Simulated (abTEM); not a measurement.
# Simulated microscope pictures of Mn₃CuN along [001]

Mn₃CuN in the cubic space group Pm3̄m; a = 3.833 Å. Multislice simulation (abTEM) with 200 keV electrons focused to a probe of 21 mrad half-angle, through 15 Å of crystal along [001], averaged over 2 snapshots of vibrating atoms. The potential is that of free atoms plus the change by bonding from a PBE density from GPAW (a 550 eV cutoff and 6 × 6 × 6 k-points). The annular bright-field detector collects from 10 to 21 mrad. Symbols in the lower left quarter mark the atom columns.

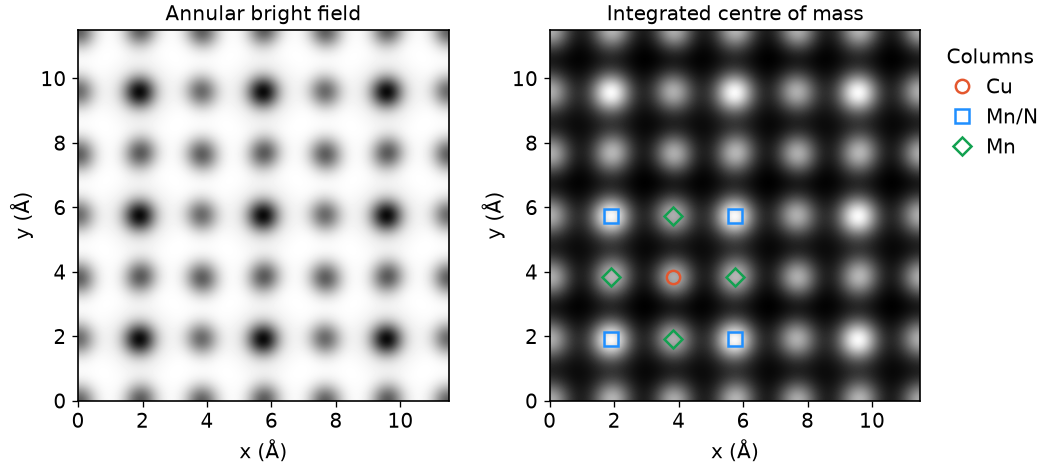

In the annular bright field atoms are dark: the Mn/N column lies about 24 % under the open gap, Mn about 16 % and Cu about 16 %. The integrated centre-of-mass signal is built from the deflection of the beam and is bright on the atoms; here the Mn/N column is the brightest and Cu the faintest of the columns. In the length of one repeat the Mn/N column holds two atoms and the Cu column one.

Whether Mn₃CuN takes this structure at room conditions isn't tested here.

Measured cost: 21 s on 1 thread of Arm Neoverse N1, shared host (abTEM, STEM image, Mn3CuN).
